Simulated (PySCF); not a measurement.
# ReH₆S₆ (-2): ligand-field states

Wanted: ligand-field states for ReH₆S₆ (-2).

Computed with PySCF 2.14.0 and routines of our own; the level stands in each step. Atoms count from 0.

### Step 1. The system as given

13 atoms, charge -2, states of the metal's open shell are computed; geometry from: model geometry, bond lengths from ionic radii.

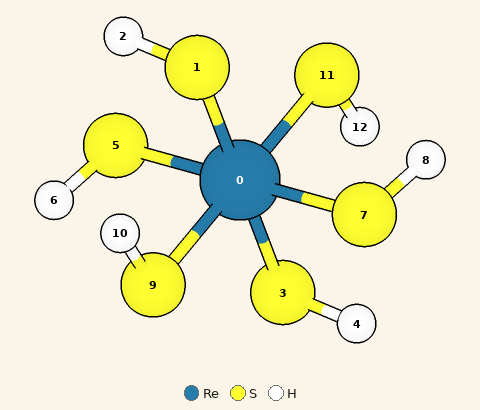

The starting geometry (rhenium blue, sulfur yellow, hydrogen white); sticks join atoms by distance alone.

### Step 2. Ligand-field states: state-averaged CASSCF in water

The job: settings as JSON, then the geometry in Å.

```
{"job": {"kind": "lf", "basis": {"metal": "x2c-TZVPall", "ligand": "x2c-SVPall"}, "nevpt": true, "solvent": "water"}, "charge": -2, "metal": "Re", "open_shell": "d3"}
Re     0.000000     0.000000     0.000000
S      0.000000     0.000000     2.370000
H      1.320000     0.000000     2.620000
S      0.000000     0.000000    -2.370000
H     -1.320000     0.000000    -2.620000
S      2.370000     0.000000     0.000000
H      2.620000     1.320000     0.000000
S     -2.370000     0.000000     0.000000
H     -2.620000    -1.320000     0.000000
S      0.000000     2.370000     0.000000
H      0.000000     2.620000     1.320000
S     -0.000000    -2.370000     0.000000
H     -0.000000    -2.620000    -1.320000
```

Level: state-averaged CASSCF of the metal d shell, SC-NEVPT2 on the averaged canonical orbitals, state-interaction spin-orbit coupling.

Run with:

```bash
$ OMP_NUM_THREADS=1 python lf_run.py task.json out
```

The driver reads the jobs from task.json and runs them one after another.

The log of the run:

```text
basis functions 219, electrons 179, active (3e, 5o)
stage 1: DIIS on the effective Fock matrix, level shift 0.30
cycle   1  E = -19079.8763147297  dE = -1.908e+04  max|g| = 2.137e+00
cycle   2  E = -19081.6689463857  dE = -1.793e+00  max|g| = 1.344e+00
cycle   3  E = -19084.1360201484  dE = -2.467e+00  max|g| = 8.652e-01
cycle   4  E = -19084.8550616567  dE = -7.190e-01  max|g| = 7.251e-02
cycle   5  E = -19084.8721538793  dE = -1.709e-02  max|g| = 4.771e-02
cycle   6  E = -19084.8758094674  dE = -3.656e-03  max|g| = 1.530e-02
cycle   7  E = -19084.8766288372  dE = -8.194e-04  max|g| = 1.024e-02
cycle   8  E = -19084.8769215607  dE = -2.927e-04  max|g| = 5.117e-03
cycle   9  E = -19084.8770092815  dE = -8.772e-05  max|g| = 2.722e-03
cycle  10  E = -19084.8770327417  dE = -2.346e-05  max|g| = 1.453e-03
cycle  11  E = -19084.8770399589  dE = -7.217e-06  max|g| = 6.810e-04
...
cycle  33  E = -19084.8770431289  dE = -1.273e-10  max|g| = 3.413e-05
cycle  34  E = -19084.8770431294  dE = -4.366e-10  max|g| = 2.722e-05
cycle  35  E = -19084.8770431298  dE = -4.038e-10  max|g| = 2.665e-05
cycle  36  E = -19084.8770431300  dE = -2.874e-10  max|g| = 2.390e-05
cycle  37  E = -19084.8770431302  dE = -1.928e-10  max|g| = 1.968e-05
cycle  38  E = -19084.8770431304  dE = -2.001e-10  max|g| = 1.675e-05
cycle  39  E = -19084.8770431306  dE = -1.310e-10  max|g| = 1.545e-05
cycle  40  E = -19084.8770431307  dE = -1.128e-10  max|g| = 1.280e-05
stage 2: quasi-Newton rotations from the point of smallest gradient
cycle  42  E = -19084.8770431307  dE = -1.819e-11  max|g| = 1.439e-05
cycle  43  E = -19084.8770431310  dE = -3.238e-10  max|g| = 1.527e-06
converged average energy = -19084.8770431310

 mult deg   label        CASSCF/cm-1   NEVPT2/cm-1
   4   1   4Ag                 0.0           0.0
   2   2   2Eg             10936.1        9725.6
   2   2   2Eg             11937.4       10272.8
   2   1   2Ag             12114.3       10434.4
   2   1   2Ag             18628.5       15795.6
   2   2   2Eg             18679.9       15901.9
   4   2   4Eg             36279.9       38846.4
   4   1   4Ag             36377.4       38938.9
   4   2   4Eg             42167.0       42985.5
   4   1   4Ag             42219.4       43032.4
   2   2   2Eg             44836.4       45890.4
   2   1   2Ag             44902.0       46003.8
   2   1   2Ag             45017.7       46459.4
   2   3   2T1g            46354.7       47252.0
   2   2   2Eg             48230.7       48802.4
   2   2   2Eg             49305.1       48969.9
   2   1   2Ag             49360.4       49004.2
   2   1   2Ag             52849.7       51538.1
   2   2   2Eg             52882.3       51572.8
   2   1   2Ag             55620.7       53786.1
   2   2   2Eg             63716.6       59940.3
   4   2   4Eg             74433.4       77618.8
   4   1   4Ag             74726.0       77871.6
   2   2   2Eg             81318.0       83313.5
   2   1   2Ag             81487.6       83445.0
   2   2   2Eg             82183.8       83498.4
   2   1   2Ag             82151.4       83522.3
   2   1   2Ag             85528.1       85384.4
   2   2   2Eg             85579.3       85437.8
   2   2   2Eg             95628.3       92071.8
   2   1   2Ag             95801.2       92217.0
   2   2   2Eg            120684.8      120550.4

spin-orbit levels / cm-1
      0.00  x2  4Ag 0.95
     22.81  x2  4Ag 0.95 2Eg 0.03
   9239.66  x2  2Eg 0.57 2Ag 0.17 2Eg 0.10
   9351.13  x2  2Eg 0.49 2Eg 0.34 2Eg 0.14
  10205.07  x2  2Eg 0.54 2Eg 0.43
  10278.67  x2  2Eg 0.35 2Ag 0.34 2Eg 0.28
  10957.06  x2  2Eg 0.58 2Ag 0.41
  16821.74  x2  2Eg 0.58 2Ag 0.40
  17781.53  x2  2Eg 0.80 2Eg 0.11 2Eg 0.05
  17875.11  x2  2Ag 0.47 2Eg 0.34 2Ag 0.07
  38358.54  x2  4Eg 0.67 4Ag 0.29
  38728.69  x2  4Eg 0.87 4Eg 0.05
  38776.29  x2  4Ag 0.53 4Eg 0.35 4Eg 0.05
  39310.16  x2  4Eg 0.49 4Ag 0.32 4Ag 0.10
  39336.33  x2  4Eg 0.55 4Ag 0.26 4Eg 0.13
  39952.48  x2  4Eg 0.55 4Ag 0.32 4Eg 0.05
  42527.12  x2  4Eg 0.52 4Ag 0.24 2Ag 0.12
  43350.94  x2  4Eg 0.63 4Ag 0.11 2Ag 0.05
  43418.33  x2  4Eg 0.40 4Ag 0.34 2Eg 0.08
  43851.11  x2  4Eg 0.47 4Ag 0.27 2Eg 0.13
  44589.74  x2  4Eg 0.68 4Ag 0.14 4Eg 0.11
  44600.28  x2  4Ag 0.43 4Eg 0.38 4Ag 0.07
  46179.10  x2  2Eg 0.34 2T1g 0.30 4Eg 0.09
  46339.54  x2  2Eg 0.64 2Eg 0.08 4Eg 0.08
  46376.71  x2  2Ag 0.39 2Eg 0.19 4Eg 0.09
  46604.85  x2  2T1g 0.32 2Ag 0.20 2Eg 0.16
  48306.63  x2  2Ag 0.61 2T1g 0.23 4Eg 0.07
  48828.36  x2  2T1g 0.87 4Eg 0.04
  48842.26  x2  2T1g 0.84 2Eg 0.04 2Eg 0.04
  50260.38  x2  2Eg 0.47 2Eg 0.45
```

It took 79 s on 1 thread of Arm Neoverse V1, shared host; peak memory 0.68 GiB.

Warnings kept with the result: an active orbital is not mainly the metal shell.

An active orbital is only 60 % metal, under the run's own bar for a metal shell, so levels, ζ, ground spin and magnetism of this run may not be those of the metal's shell and are not read here.

### Step 3. Ligand-field states: state-averaged CASSCF (axial bond length × 0.9) in water

The job: settings as JSON, then the geometry in Å.

```
{"job": {"kind": "lf", "basis": {"metal": "x2c-TZVPall", "ligand": "x2c-SVPall"}, "nevpt": true, "solvent": "water", "reuse": true}, "charge": -2, "metal": "Re", "open_shell": "d3"}
Re     0.000000     0.000000     0.000000
S      0.000000     0.000000     2.133000
H      1.320000     0.000000     2.383000
S      0.000000     0.000000    -2.133000
H     -1.320000     0.000000    -2.383000
S      2.370000     0.000000     0.000000
H      2.620000     1.320000     0.000000
S     -2.370000     0.000000     0.000000
H     -2.620000    -1.320000     0.000000
S      0.000000     2.370000     0.000000
H      0.000000     2.620000     1.320000
S     -0.000000    -2.370000     0.000000
H     -0.000000    -2.620000    -1.320000
```

Level: state-averaged CASSCF of the metal d shell, SC-NEVPT2 on the averaged canonical orbitals, state-interaction spin-orbit coupling.

The log of the run:

```text
basis functions 219, electrons 179, active (3e, 5o)
start from the orbitals of the previous structure
stage 1: DIIS on the effective Fock matrix, level shift 0.30
cycle   1  E = -19078.9810727287  dE = -1.908e+04  max|g| = 7.284e+01
cycle   2  E = -19083.6170271118  dE = -4.636e+00  max|g| = 4.877e-01
cycle   3  E = -19084.3296829112  dE = -7.127e-01  max|g| = 4.335e-01
cycle   4  E = -19084.7217417643  dE = -3.921e-01  max|g| = 1.527e-01
cycle   5  E = -19084.7698318123  dE = -4.809e-02  max|g| = 2.054e-02
cycle   6  E = -19084.7724296357  dE = -2.598e-03  max|g| = 1.171e-02
cycle   7  E = -19084.7731086059  dE = -6.790e-04  max|g| = 7.727e-03
cycle   8  E = -19084.7733488277  dE = -2.402e-04  max|g| = 4.743e-03
cycle   9  E = -19084.7734298821  dE = -8.105e-05  max|g| = 2.775e-03
cycle  10  E = -19084.7734546261  dE = -2.474e-05  max|g| = 1.601e-03
cycle  11  E = -19084.7734631552  dE = -8.529e-06  max|g| = 9.048e-04
cycle  12  E = -19084.7734665907  dE = -3.436e-06  max|g| = 5.630e-04
cycle  13  E = -19084.7734682545  dE = -1.664e-06  max|g| = 4.539e-04
cycle  14  E = -19084.7734691589  dE = -9.044e-07  max|g| = 3.552e-04
cycle  15  E = -19084.7734696277  dE = -4.688e-07  max|g| = 2.782e-04
cycle  16  E = -19084.7734698977  dE = -2.699e-07  max|g| = 2.144e-04
cycle  17  E = -19084.7734700570  dE = -1.593e-07  max|g| = 1.604e-04
cycle  18  E = -19084.7734701556  dE = -9.861e-08  max|g| = 1.137e-04
cycle  19  E = -19084.7734702089  dE = -5.333e-08  max|g| = 7.787e-05
cycle  20  E = -19084.7734702343  dE = -2.540e-08  max|g| = 5.177e-05
cycle  21  E = -19084.7734702458  dE = -1.144e-08  max|g| = 3.355e-05
cycle  22  E = -19084.7734702508  dE = -5.050e-09  max|g| = 2.058e-05
cycle  23  E = -19084.7734702528  dE = -2.015e-09  max|g| = 1.215e-05
cycle  24  E = -19084.7734702535  dE = -6.985e-10  max|g| = 8.812e-06
converged average energy = -19084.7734702535

 mult deg   label        CASSCF/cm-1   NEVPT2/cm-1
   4   1   4Ag                 0.0           0.0
   2   1   2Ag              6677.6        1927.6
   2   1   2Ag              9081.6        4801.6
   2   1   2Ag              9476.3        8197.0
   2   1   2Ag             10748.7        8696.1
   2   1   2Ag             10181.5        8932.9
   2   1   2Ag             18267.1       15633.5
   2   1   2Ag             20643.5       19008.1
   2   1   2Ag             21469.7       20912.8
   4   1   4Ag             34442.7       34212.9
   4   1   4Ag             35931.3       38643.7
   2   1   2Ag             40363.6       39101.8
   2   1   2Ag             41317.7       40084.9
   4   1   4Ag             42442.8       41314.9
   2   1   2Ag             44734.8       42680.4
   4   1   4Ag             40902.5       43238.8
   2   1   2Ag             44063.6       45209.7
   2   1   2Ag             45287.5       46223.6
   2   1   2Ag             49256.8       46924.1
   2   1   2Ag             47391.8       48827.5
   2   1   2Ag             53556.3       50135.9
   2   1   2Ag             50235.7       50749.1
   2   1   2Ag             51654.1       50813.7
   4   1   4Ag             52239.1       50915.9
   4   1   4Ag             50775.2       51356.6
   2   1   2Ag             53626.0       51787.5
   2   1   2Ag             58461.1       55033.2
   2   1   2Ag             57109.3       55065.0
   2   1   2Ag             57250.8       56608.7
   2   1   2Ag             61301.4       57221.6
   2   1   2Ag             60898.2       57606.4
   2   1   2Ag             61330.7       59390.4
   2   1   2Ag             75538.1       71111.8
   2   1   2Ag             77968.5       78173.9
   4   1   4Ag             78113.4       78852.0
   4   1   4Ag             80618.9       81797.2
   2   1   2Ag             84534.2       84042.6
   2   1   2Ag             87134.1       85566.8
   2   1   2Ag             84508.1       86367.9
   2   1   2Ag             89578.1       86766.1
   2   1   2Ag             87944.7       87794.1
   4   1   4Ag             86023.3       87818.1
   2   1   2Ag             93160.5       90148.5
   2   1   2Ag             92096.4       92608.8
   2   1   2Ag             97226.2       95583.0
   2   1   2Ag            100445.8       96047.1
   2   1   2Ag            104109.1       96595.6
   2   1   2Ag            113023.1      105819.1
   2   1   2Ag            126528.4      125113.6
   2   1   2Ag            135077.9      130951.6

spin-orbit levels / cm-1
      0.00  x2  4Ag 0.75 2Ag 0.20
    369.16  x2  4Ag 0.93 2Ag 0.04
   2752.59  x2  2Ag 0.64 4Ag 0.23 2Ag 0.11
   6011.55  x2  2Ag 0.77 2Ag 0.10 4Ag 0.05
   8704.50  x2  2Ag 0.81 2Ag 0.13
   9630.67  x2  2Ag 0.73 2Ag 0.13 2Ag 0.08
   9796.61  x2  2Ag 0.78 2Ag 0.08 2Ag 0.05
  16966.66  x2  2Ag 0.90 2Ag 0.03
  19924.88  x2  2Ag 0.77 2Ag 0.15
  22778.78  x2  2Ag 0.78 2Ag 0.16
  34838.11  x2  4Ag 0.91 4Ag 0.03
  35226.99  x2  4Ag 0.94
  38655.91  x2  4Ag 0.58 2Ag 0.33 4Ag 0.05
  39238.05  x2  4Ag 0.63 2Ag 0.24 2Ag 0.07
  40903.19  x2  4Ag 0.36 2Ag 0.35 2Ag 0.15
  41781.21  x2  2Ag 0.27 2Ag 0.23 4Ag 0.17
  42018.43  x2  4Ag 0.74 2Ag 0.07 4Ag 0.04
  42318.77  x2  4Ag 0.92
  43418.35  x2  2Ag 0.54 4Ag 0.14 4Ag 0.11
  44452.49  x2  4Ag 0.81 4Ag 0.04 4Ag 0.03
  44889.56  x2  4Ag 0.66 2Ag 0.21 2Ag 0.04
  46580.76  x2  2Ag 0.78 2Ag 0.07
  47630.33  x2  2Ag 0.52 2Ag 0.30 4Ag 0.09
  48020.70  x2  2Ag 0.54 2Ag 0.33 2Ag 0.04
  49726.50  x2  2Ag 0.39 2Ag 0.23 4Ag 0.21
  50154.17  x2  2Ag 0.43 4Ag 0.17 4Ag 0.12
  50944.72  x2  4Ag 0.25 2Ag 0.21 2Ag 0.20
  52033.82  x2  2Ag 0.77 4Ag 0.10 2Ag 0.04
  52416.91  x2  2Ag 0.60 4Ag 0.13 4Ag 0.08
  52711.43  x2  4Ag 0.60 2Ag 0.11 2Ag 0.09
```

Run time: 46 s. Hardware: 1 thread of Arm Neoverse V1, shared host; peak memory 0.69 GiB.

Warnings kept with the result: an active orbital is not mainly the metal shell.

An active orbital is only 52 % metal, under the run's own bar for a metal shell, so levels, ζ, ground spin and magnetism of this run may not be those of the metal's shell and are not read here.

### Step 4. Ligand-field states: state-averaged CASSCF (axial bond length × 0.95) in water

Settings changed since step 3:

```diff
@@ -2,6 +2,6 @@
 Re     0.000000     0.000000     0.000000
-S      0.000000     0.000000     2.133000
-H      1.320000     0.000000     2.383000
-S      0.000000     0.000000    -2.133000
-H     -1.320000     0.000000    -2.383000
+S      0.000000     0.000000     2.251500
+H      1.320000     0.000000     2.501500
+S      0.000000     0.000000    -2.251500
+H     -1.320000     0.000000    -2.501500
 S      2.370000     0.000000     0.000000
```

Method: state-averaged CASSCF of the metal d shell, SC-NEVPT2 on the averaged canonical orbitals, state-interaction spin-orbit coupling.

The log of the run:

```text
basis functions 219, electrons 179, active (3e, 5o)
start from the orbitals of the previous structure
stage 1: DIIS on the effective Fock matrix, level shift 0.30
cycle   1  E = -19082.5626309259  dE = -1.908e+04  max|g| = 4.598e+01
cycle   2  E = -19084.7610336970  dE = -2.198e+00  max|g| = 2.961e-01
cycle   3  E = -19084.8266933396  dE = -6.566e-02  max|g| = 6.735e-02
cycle   4  E = -19084.8316156610  dE = -4.922e-03  max|g| = 4.929e-02
cycle   5  E = -19084.8370416677  dE = -5.426e-03  max|g| = 1.971e-02
cycle   6  E = -19084.8380415858  dE = -9.999e-04  max|g| = 7.093e-03
cycle   7  E = -19084.8382128927  dE = -1.713e-04  max|g| = 5.984e-03
cycle   8  E = -19084.8383318765  dE = -1.190e-04  max|g| = 2.052e-03
cycle   9  E = -19084.8383552225  dE = -2.335e-05  max|g| = 1.242e-03
cycle  10  E = -19084.8383619134  dE = -6.691e-06  max|g| = 1.074e-03
cycle  11  E = -19084.8383645111  dE = -2.598e-06  max|g| = 7.042e-04
cycle  12  E = -19084.8383655486  dE = -1.038e-06  max|g| = 4.889e-04
cycle  13  E = -19084.8383659936  dE = -4.450e-07  max|g| = 3.427e-04
cycle  14  E = -19084.8383662162  dE = -2.226e-07  max|g| = 2.457e-04
cycle  15  E = -19084.8383663210  dE = -1.048e-07  max|g| = 1.818e-04
cycle  16  E = -19084.8383663681  dE = -4.702e-08  max|g| = 1.330e-04
cycle  17  E = -19084.8383663891  dE = -2.105e-08  max|g| = 8.926e-05
cycle  18  E = -19084.8383663967  dE = -7.618e-09  max|g| = 6.979e-05
cycle  19  E = -19084.8383664006  dE = -3.878e-09  max|g| = 5.086e-05
cycle  20  E = -19084.8383664021  dE = -1.492e-09  max|g| = 3.763e-05
cycle  21  E = -19084.8383664028  dE = -7.021e-10  max|g| = 2.698e-05
cycle  22  E = -19084.8383664032  dE = -3.638e-10  max|g| = 2.010e-05
cycle  23  E = -19084.8383664033  dE = -1.528e-10  max|g| = 1.589e-05
cycle  24  E = -19084.8383664035  dE = -1.382e-10  max|g| = 1.263e-05
cycle  25  E = -19084.8383664036  dE = -1.164e-10  max|g| = 1.037e-05
cycle  26  E = -19084.8383664036  dE = -4.366e-11  max|g| = 8.759e-06
converged average energy = -19084.8383664036

 mult deg   label        CASSCF/cm-1   NEVPT2/cm-1
   4   1   4Ag                 0.0           0.0
   2   1   2Ag             10471.3        7893.0
   2   1   2Ag             11264.7        8733.3
   2   1   2Ag             10287.6        9023.6
   2   1   2Ag             10639.6        9222.5
   2   1   2Ag             11555.7        9803.2
   2   1   2Ag             18395.9       15579.2
   2   1   2Ag             18846.7       16440.5
   2   1   2Ag             19008.4       17076.9
   4   1   4Ag             36950.6       38057.5
   4   1   4Ag             36110.0       38741.1
   4   1   4Ag             39432.0       41706.4
   4   1   4Ag             41809.3       41853.3
   2   1   2Ag             44253.7       44393.9
   2   1   2Ag             44470.0       44431.5
   2   1   2Ag             44619.1       45469.2
   4   1   4Ag             45781.9       46743.5
   2   1   2Ag             47157.6       46804.3
   2   1   2Ag             46052.6       46936.8
   4   1   4Ag             47623.6       47557.6
   2   1   2Ag             49014.2       47626.9
   2   1   2Ag             46608.4       47729.2
   2   1   2Ag             49578.0       49973.3
   2   1   2Ag             49906.0       50562.4
   2   1   2Ag             52722.3       50708.9
   2   1   2Ag             51362.7       51013.0
   2   1   2Ag             53415.8       52392.3
   2   1   2Ag             52609.0       52479.7
   2   1   2Ag             57442.4       54740.4
   2   1   2Ag             56467.5       55167.6
   2   1   2Ag             57285.5       55214.7
   2   1   2Ag             62343.7       58105.4
   2   1   2Ag             68953.7       64959.2
   4   1   4Ag             77034.3       79091.0
   4   1   4Ag             78056.1       80356.8
   2   1   2Ag             81203.5       81855.4
   4   1   4Ag             80499.6       83152.9
   2   1   2Ag             83767.5       84612.3
   2   1   2Ag             83699.1       85096.1
   2   1   2Ag             85185.8       86256.2
   2   1   2Ag             88014.8       86758.8
   2   1   2Ag             87366.8       87151.1
   2   1   2Ag             89820.5       88358.0
   2   1   2Ag             87215.7       88539.4
   2   1   2Ag             91340.6       90803.1
   2   1   2Ag             96324.7       92856.7
   2   1   2Ag            100392.9       95197.6
   2   1   2Ag            104522.3       99698.1
   2   1   2Ag            124085.8      123423.1
   2   1   2Ag            128655.8      126878.2

spin-orbit levels / cm-1
      0.00  x2  4Ag 0.94
     54.34  x2  4Ag 0.96
   7313.91  x2  2Ag 0.56 2Ag 0.23 2Ag 0.08
   8785.54  x2  2Ag 0.44 2Ag 0.24 2Ag 0.15
   9255.85  x2  2Ag 0.73 2Ag 0.09 2Ag 0.06
   9910.77  x2  2Ag 0.29 2Ag 0.26 2Ag 0.26
   9998.09  x2  2Ag 0.57 2Ag 0.13 2Ag 0.12
  16602.56  x2  2Ag 0.77 2Ag 0.13 2Ag 0.03
  17573.64  x2  2Ag 0.65 2Ag 0.18 2Ag 0.06
  18956.69  x2  2Ag 0.60 2Ag 0.20 2Ag 0.13
  37801.27  x2  4Ag 0.63 4Ag 0.32
  38311.49  x2  4Ag 0.76 4Ag 0.16
  38940.19  x2  4Ag 0.69 4Ag 0.11 4Ag 0.11
  39802.29  x2  4Ag 0.54 4Ag 0.32 4Ag 0.04
  41237.57  x2  4Ag 0.51 4Ag 0.40
  42004.24  x2  4Ag 0.42 4Ag 0.40 4Ag 0.05
  42705.37  x2  4Ag 0.45 4Ag 0.35 2Ag 0.04
  43342.72  x2  4Ag 0.42 4Ag 0.37 4Ag 0.04
  44351.60  x2  2Ag 0.45 2Ag 0.27 4Ag 0.04
  45147.73  x2  2Ag 0.34 2Ag 0.20 2Ag 0.14
  45943.70  x2  4Ag 0.23 2Ag 0.13 4Ag 0.13
  46665.72  x2  4Ag 0.31 2Ag 0.21 2Ag 0.19
  47060.12  x2  2Ag 0.26 4Ag 0.23 2Ag 0.16
  47412.74  x2  4Ag 0.44 2Ag 0.22 4Ag 0.08
  48235.07  x2  2Ag 0.54 4Ag 0.27
  48643.91  x2  4Ag 0.37 2Ag 0.31 4Ag 0.14
  49004.04  x2  2Ag 0.24 4Ag 0.21 2Ag 0.18
  49056.03  x2  2Ag 0.29 4Ag 0.25 2Ag 0.12
  49312.04  x2  4Ag 0.39 2Ag 0.26 4Ag 0.17
  50761.32  x2  2Ag 0.64 2Ag 0.07 2Ag 0.06
```

Run time: 48 s. Hardware: 1 thread of Arm Neoverse V1, shared host; peak memory 0.69 GiB.

Warnings kept with the result: an active orbital is not mainly the metal shell.

An active orbital is only 57 % metal, under the run's own bar for a metal shell, so levels, ζ, ground spin and magnetism of this run may not be those of the metal's shell and are not read here.

(Part 1 of 2 ends here.)
